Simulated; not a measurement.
**Run report: Ag₃SnSe, band-structure calculation**

- system: Ag₃SnSe (Pm-3m, 5 atoms in the cell)
- method: DFT PBE, scalar-relativistic, plane waves, PAW, no spin polarisation

The structure was made by a generator, so it may or may not be a known phase. Figures and captions count atoms from 1; the log counts them from 0 in places.

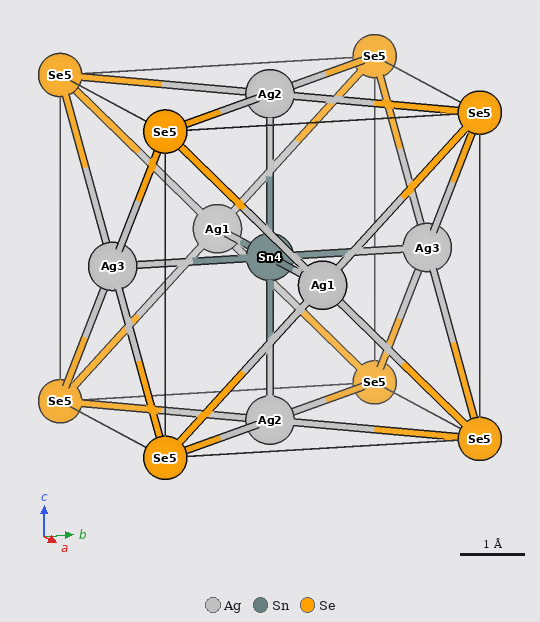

*The structure (ball-and-stick view of the cell of the calculation, seen slightly off an axis; atoms are numbered from 1 in the order of the input). An atom can appear more than once, as a periodic image.*

Input file
```yaml
crystal:
  lattice:
    - [5.2201273352, 0.0, 0.0]
    - [0.0, 5.2201273352, 0.0]
    - [0.0, 0.0, 5.2201273352]
  atoms:
    - { symbol: Ag, position: [0.0, 0.5, 0.5] }
    - { symbol: Ag, position: [0.5, 0.5, 0.0] }
    - { symbol: Ag, position: [0.5, 0.0, 0.5] }
    - { symbol: Sn, position: [0.5, 0.5, 0.5] }
    - { symbol: Se, position: [0.0, 0.0, 0.0] }
basis:
  ecutwfc: 420
kpoints:
  mp_grid: { grid: [8, 8, 8] }
  band_path:
    path:
      - [[0.0, 0.0, 0.0], [0.0, 0.5, 0.0], [0.5, 0.5, 0.0], [0.0, 0.0, 0.0], [0.5, 0.5, 0.5], [0.0, 0.5, 0.0]]
      - [[0.5, 0.5, 0.5], [0.5, 0.5, 0.0]]
    npoints: 14
hamiltonian:
  xc: pbe
scf:
  occupations: { method: gaussian, width: 0.1 }
  n_extra_bands: 12
output:
  forces: true
  stress: true
  eigenvalues: true
  populations: true
  dos: { projected: true, de: 0.02, nscf_kmesh: { grid: [10, 10, 10] } }
  bader: true
  write_density: true
  write_potential: true
  elf: true
  volumetric_format: npy
checkpoint:
  read: start.run
  write: ck
  compress: false
  write_wavefunctions: false
  write_every: 100000
```

Launch command:
```bash
dft run input.yaml --threads 1 --pin off --max-ram 2560MiB --backend cpu --events-out ev --progress --plain --runs-dir out
```

The program's output
```
Warning: checkpoint.read: spin treatment differs: saved collinear, current unpolarized; the saved charge density seeds this run and the saved magnetisation is not carried: this deck is unpolarised; the saved density holds an absolute magnetisation of 1.2e-4 μB; saved orbitals and DFT+U occupations are not carried; the saved PAW projector densities are carried summed over spin
scf.n_extra_bands = 12 over 44 filled bands (N_el = 87.0): the run solves 56 bands
Engine: dft, x86_64-unknown-linux-gnu
Pseudopotentials: kind: paw
Pseudopotential: Ag, paw, valence charge 19, recommended cutoff 420 eV (normal), Ag.paw
Pseudopotential: Sn, paw, valence charge 14, recommended cutoff 420 eV (normal), Sn.paw
Pseudopotential: Se, paw, valence charge 16, recommended cutoff 420 eV (normal), Se.paw
Functional definition: PBE
  parameter kappa = 0.804
  parameter beta = 0.06672455060314922
  exchange = pbe_x(kappa = kappa, mu = beta*pi^2/3)
  correlation = pbe_c(beta = beta)
Crystal: 5 atoms, lattice volume = 142.247 Å³
Basis set: ecut = 420 eV, 2801 PW (Γ), exchange–correlation on 72×72×72 points (8 copies of the dense FFT grid, shifted against one another)
Bands: 56, of which v1, the nominal top of the filled ones, is band 44 counted from 1 (43 counted from 0)
Symmetry: 48 space group operations
Space group: Pm-3m (ITA 221), of the structure as read, at distance tolerance 5.2e-5 Å
k-points: 35 of 512
Non-local potential: Ag, projectors of the file, l = 0: 3, l = 1: 2, l = 2: 2, l = 3: 1
Non-local potential: Sn, projectors of the file, l = 0: 2, l = 1: 2, l = 2: 2, l = 3: 2
Non-local potential: Se, projectors of the file, l = 0: 2, l = 1: 2, l = 2: 3, l = 3: 1
PAW form: soft (Blöchl's): semilocal exchange-correlation on the pseudo side does not see the compensation charge
PAW one-centre angular grid: Ag, 590 points (default); XC on 64 Gauss nodes
PAW one-centre angular grid: Sn, 590 points (default); XC on 64 Gauss nodes
PAW one-centre angular grid: Se, 590 points (default); XC on 64 Gauss nodes
Initial density: read from a saved state, or passed on in memory by an earlier SCF of this step, an earlier step, the calling program or the single point that the run made first
Initial wavefunctions: pseudopotential atomic-orbital guess
Functional: x = pbe(κ = 0.804, μ = 0.2195149727645171), c = pbe(β = 0.06672455060314922)
iter 1 solved again at ethr=1.19e-7 eV; its pass at ethr=3.10e-3 eV (dr2=1.03e-4 eV) is discarded
SCF iter   1: F=—  HF=-34261.390135 eV  |F-HF|=—  |Δ(HF+E_count)|=         —  Δρ=7.77e-7  dr2=2.96e-10  ethr=1.19e-7  ⟨swp⟩=3.6  Hψ=13169  notcnv=0
eigensolver tolerance schedule: the retry pair's looser diagonalisation over-reported the residual by 348707.87 of it (diagonalisation noise at an unbounded share of the residual, at the tolerance the schedule requests for it); recorded, not acted on — ethr = c·dr2/N_el stays at c = 1.0e-1
preconditioner: auto → LDOS  [metal: Δε(μ)=0.036 eV  Ē_g=12.951 eV  σ=0.100 eV  W_gap=0.20  n_scr=32 (ndim 8)  ℏωp=22.7 eV  f_vac=0.056  D(μ)=7.13/eV (n_scr^D=80)  β→1.0]
SCF iter   2: F=—  HF=-34261.390102 eV  |F-HF|=—  |Δ(HF+E_count)|=   3.33e-5  Δρ=8.74e-7  dr2=3.94e-10  ethr=1.00e-12  ⟨swp⟩=14.1  Hψ=14630  notcnv=0
SCF iter   3: F=-34261.390102 eV  HF=-34261.390102 eV  |F-HF|=2.18e-11  |Δ(HF+E_count)|=  2.18e-11  Δρ=4.09e-7  dr2=7.96e-11  ethr=1.00e-12  ⟨swp⟩=5.1  Hψ=8891  notcnv=0
SCF 1 converged in 3 iterations: F = -34261.390102 eV  dr2 = 7.96e-11
  greatest PAW one-centre occupation: 1.000 electrons in one spin orbital (limit 2), on the Ag atom at site 2 (counted from 0), in its partial waves of l = 0
NSCF: frozen V_eff on 86 k-points
NSCF: frozen V_eff on 56 k-points
SCF converged after 3 iterations
Free energy (F): -34261.390102 eV
Harris-Foulkes:  -34261.390102 eV  (|F-HF|=2.18e-11)
Internal energy: -34261.354471 eV  (E = F + TS)
E sigma→0 (E₀):  -34261.372287 eV
Entropy (-TS):   -0.035631 eV (-7.126 meV/atom)
Fermi energy:    7.928791 eV
--- Per-component energies (eV) ---
  E_band       = -1700.930144
  E_kinetic    = 1883.752347
  E_local      = -13166.015458  (includes V_loc(G=0)·N_el)
  E_nonlocal   = -383.054996
  E_hartree    = 6117.920720
  E_xc         = -1034.572984
  E_vxc        = -889.627905  (∫ρ·V_xc dr)
  E_paw        = -17760.025412  (= ΣΔE_a)
  E_vpaw       = -1381.825317  (= ΣTr[D̂ρ^β])
  E_aug_tail   = 0.000381  (compensation charges beyond the density's cutoff)
  E_ewald      = -9919.359070
  E_smearing   = -0.035631  (= −TS)
  E_closure    = 0.000000  (closes the sum)
  Σ components = -34261.390102   (vs F -34261.390102, Δ=0.00e0)
--- Forces (eV/Å), atoms counted from 1 ---
  atom   1  Ag     0.00000000     0.00000000    -0.00000000
  atom   2  Ag     0.00000000     0.00000000     0.00000000
  atom   3  Ag     0.00000000    -0.00000000     0.00000000
  atom   4  Sn     0.00000000    -0.00000000     0.00000000
  atom   5  Se     0.00000000     0.00000000    -0.00000000
  max |Σ_I F_I| component: 3.41e-28 eV/Å
--- Stress (GPa, compression-positive) ---
        0.046944       0.000000       0.000000
        0.000000       0.046944       0.000000
        0.000000       0.000000       0.046944
  P = ⅓ Tr σ = 0.0469 GPa (0.469 kbar)
--- Band table (eV; the first three rows and the last of 35) ---
  k-point 0: bands = ["-83.5393", "-83.5390", "-83.5390", "-47.2455", "-47.2455", "-47.2455", "-46.9307", "-46.9307", "-46.9307", "-46.9303", "-46.9303", "-46.9303", "-39.2203", "-39.2203", "-39.2200", "-39.2200", "-39.2200", "-13.3632", "-13.3632", "-13.2428", "-13.2428", "-13.2428", "-3.6135", "-1.0464", "3.5797", "3.5797", "3.5797", "3.9449", "3.9449", "4.1339", "4.1339", "4.3867", "4.3867", "4.3867", "4.4051", "4.4051", "4.4051", "4.6068", "4.6615", "6.2112", "6.2112", "6.2112", "7.9906", "7.9906", "7.9906", "9.6818", "9.6818", "11.1296", "14.8504", "14.8504", "14.8504", "16.0721", "16.0721", "16.0721", "16.6005", "16.6005"]
  k-point 1: bands = ["-83.5393", "-83.5390", "-83.5390", "-47.2456", "-47.2455", "-47.2455", "-46.9307", "-46.9307", "-46.9307", "-46.9303", "-46.9303", "-46.9303", "-39.2203", "-39.2203", "-39.2200", "-39.2200", "-39.2200", "-13.3631", "-13.3588", "-13.2428", "-13.2424", "-13.2424", "-3.6058", "-0.9962", "3.5835", "3.5886", "3.5886", "3.8122", "3.9464", "4.1262", "4.1532", "4.3112", "4.3112", "4.3867", "4.3935", "4.3935", "4.4008", "4.5399", "4.6469", "6.1299", "6.3364", "6.3364", "7.7336", "7.9939", "7.9939", "9.7249", "10.1005", "11.5468", "14.2849", "14.4894", "14.4894", "15.8027", "15.8139", "15.8139", "16.6447", "17.0979"]
  k-point 2: bands = ["-83.5393", "-83.5391", "-83.5390", "-47.2458", "-47.2455", "-47.2455", "-46.9307", "-46.9307", "-46.9307", "-46.9303", "-46.9303", "-46.9303", "-39.2203", "-39.2203", "-39.2200", "-39.2200", "-39.2200", "-13.3631", "-13.3481", "-13.2428", "-13.2413", "-13.2413", "-3.5871", "-0.8625", "3.4361", "3.5929", "3.6175", "3.6175", "3.9497", "4.0890", "4.1411", "4.1411", "4.2061", "4.3696", "4.3696", "4.3868", "4.3901", "4.4461", "4.6058", "5.9655", "6.6402", "6.6402", "7.4201", "7.9741", "7.9741", "9.8438", "10.7850", "12.6946", "13.4279", "14.0164", "14.0164", "15.2290", "15.2380", "15.2380", "16.7751", "17.5688"]
  k-point 34: bands = ["-83.5391", "-83.5391", "-83.5391", "-47.2502", "-47.2442", "-47.2442", "-46.9323", "-46.9323", "-46.9323", "-46.9287", "-46.9287", "-46.9287", "-39.2203", "-39.2203", "-39.2200", "-39.2200", "-39.2200", "-13.3176", "-13.3176", "-13.2369", "-13.2369", "-13.2369", "-3.5197", "0.7479", "2.4722", "2.4722", "2.4722", "3.8795", "3.8795", "3.8795", "3.9559", "3.9559", "3.9559", "4.2132", "4.4963", "4.4963", "4.5387", "4.5387", "4.5387", "6.2214", "6.2214", "6.2214", "7.0133", "7.0133", "7.0133", "12.1054", "12.1054", "12.1054", "16.5371", "16.5371", "16.5371", "16.5762", "16.5762", "16.8793", "17.2685", "18.8953"]
--- Löwdin populations: 5 sites ---
  site symbol       q [e]
     0     Ag     18.5315
     1     Ag     18.5315
     2     Ag     18.5315
     3     Sn     14.7270
     4     Se     16.4558
  spilling = 0.002560 (of n_electrons = 87.000000)
--- Bader charges: 5 sites ---
  site symbol  charge [e]  shift [e]
     0     Ag      0.0241     0.0000
     1     Ag      0.0241     0.0000
     2     Ag      0.0241     0.0000
     3     Sn      0.3544     0.0001
     4     Se     -0.4268     0.0000
  estimated error of the sums over rays = 3.4e-4 e
```

File bader_charges.tsv
```
# site	symbol	x_ang	y_ang	z_ang	partial_charge_e	electrons	volume_ang3	relative_density_drop	shared_charge_e	partial_wave_shift_e
# quadrature_error_electrons = 3.4e-4
0	Ag	0.0000	2.6101	2.6101	0.02414	46.97586	27.03	-	0.02414	0.00002
1	Ag	2.6101	2.6101	0.0000	0.02414	46.97586	27.03	-	0.02414	0.00002
2	Ag	2.6101	0.0000	2.6101	0.02414	46.97586	27.03	-	0.02414	0.00002
3	Sn	2.6101	2.6101	2.6101	0.35437	49.64563	21.90	-	0.35437	0.00007
4	Se	0.0000	0.0000	0.0000	-0.42678	34.42678	39.26	-	-0.42678	0.00000
```

File populations.tsv
```
# site	symbol	l	j	q
# orbitals = lowdin
# n_electrons = 87.000000
# spilling = 0.002560
0	Ag	0_4S	-	1.986913
0	Ag	0_5S	-	0.698465
0	Ag	1_4P	-	5.993472
0	Ag	2_4D	-	9.852667
1	Ag	0_4S	-	1.986913
1	Ag	0_5S	-	0.698465
1	Ag	1_4P	-	5.993472
1	Ag	2_4D	-	9.852667
2	Ag	0_4S	-	1.986913
2	Ag	0_5S	-	0.698465
2	Ag	1_4P	-	5.993472
2	Ag	2_4D	-	9.852667
3	Sn	0_5S	-	1.565909
3	Sn	1_5P	-	3.169904
3	Sn	2_4D	-	9.991168
4	Se	0_4S	-	1.990917
4	Se	1_4P	-	4.464881
4	Se	2_3D	-	9.999968
```

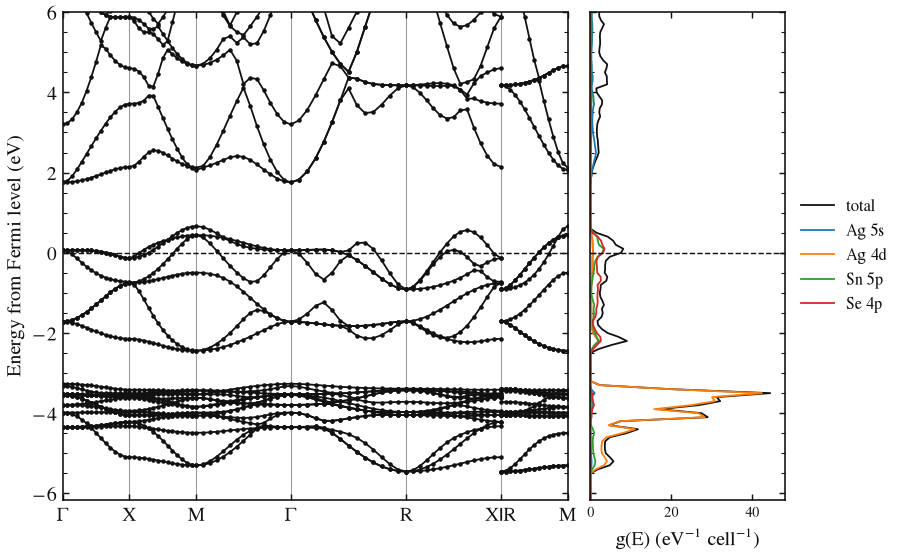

*Band structure along Γ–X–M–Γ–R–X|R–M and density of states (projected on Löwdin-orthogonalised atomic shells), with energies from the Fermi level.*

Bands cross the Fermi level: a metal at this level of theory.

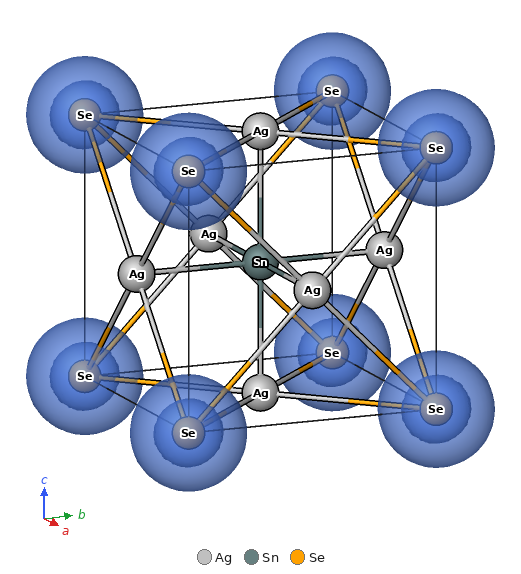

*Isosurface of the ELF at 0.75 (blue), seen slightly off an axis. Only the valence region is drawn (cores and ρ < 0.01 e/Å³ removed). Sticks mark near contacts. The outline is the cell set on symmetry axes.*

Along the contacts the grid gives the following. Ag–Sn (2.61 Å): the ELF is about 0.30 at the midpoint; no shared electron pair. The fields are those of the smooth PAW valence density.

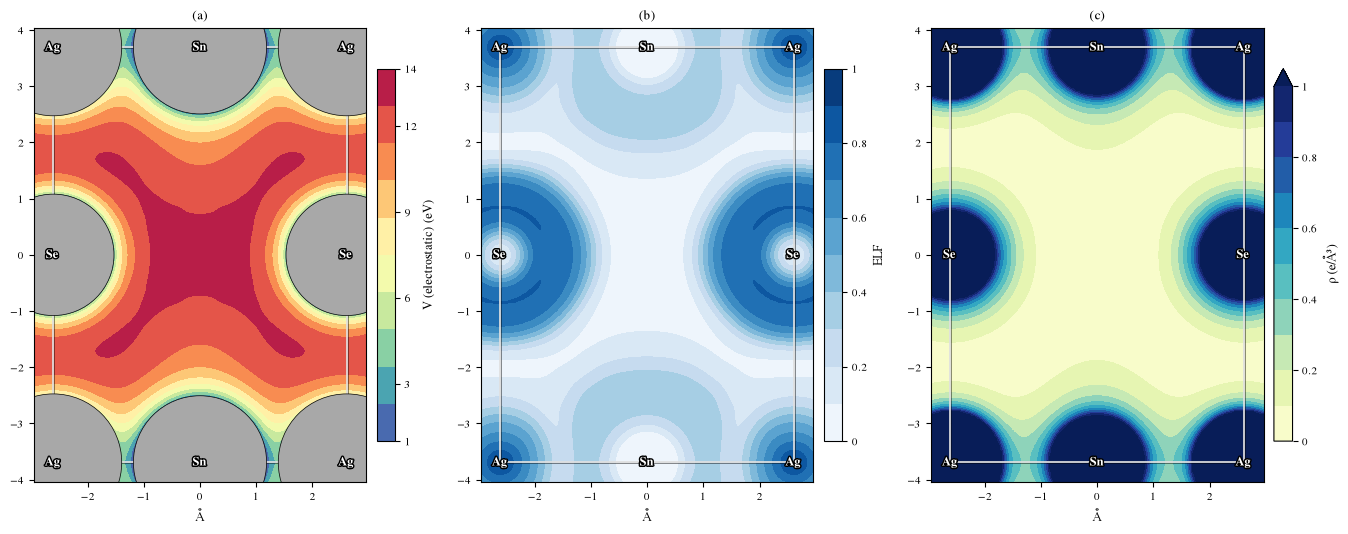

*(a) electrostatic potential (local pseudopotential plus Hartree) felt by an electron; (b) electron localisation function; (c) valence charge density (pseudo) on the (11̄0) plane of the conventional cell. Grey discs, where drawn, cover atomic cores.*

Atoms in the plane: Ag, Sn and Se. Ag–Sn (2.61 Å): ρ is about 0.39 e/Å³ halfway; the ELF is about 0.30 at the midpoint (no localised pair between them). Away from the nuclei the density in this plane falls to 0.02 e/Å³ at its lowest. The strong features right at Ag lie inside the PAW spheres (semicore, d or f shells) and say nothing about bonding. Outside the cores the potential energy rises away from the atoms and is highest about 2.2 Å from the nearest atoms; outside the discs it spans about 12 eV, and its zero is arbitrary.

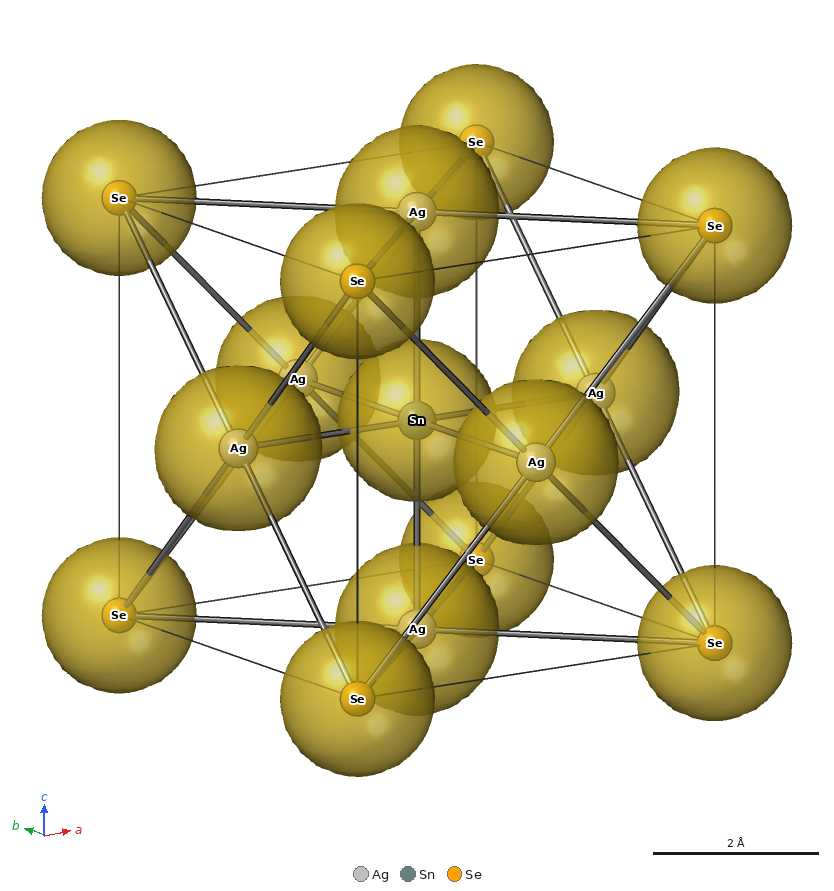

*Isosurface of the valence charge density (pseudo) at 0.6 e/Å³ (yellow), seen at an oblique angle. Sticks mark near contacts. The outline is the cell set on symmetry axes.*

At this value the density breaks into separate islands; it holds about 80 % of the electrons treated as valence (semicore included). It is pinched off along the Ag–Sn (2.61 Å) and Ag–Se (3.69 Å) contacts. On the grid the lowest density along these lines, outside the cores, is 0.38 e/Å³ (Ag–Sn, 2.61 Å) and 0.06 e/Å³ (Ag–Se, 3.69 Å).

Results in brief

```json
{"quantity": "outcome", "value": "converged"}
{"quantity": "space group (tolerance 0.01 Å)", "value": "Pm-3m (221)"}
{"quantity": "electrons treated", "value": "87"}
{"quantity": "free energy", "value": "−34261.3901 eV"}
{"quantity": "Fermi energy", "value": "7.929 eV"}
{"quantity": "gap on the k-point mesh", "value": "none (metallic)"}
{"quantity": "pressure", "value": "0.05 GPa"}
{"quantity": "largest force (length of the vector)", "value": "under 0.001 eV/Å"}
{"quantity": "hardware", "value": "1 thread of Intel Xeon (Granite Rapids), 12 GiB of memory available, shared host"}
{"quantity": "wall time", "value": "45 s"}
{"quantity": "peak memory", "value": "0.77 GiB"}
```
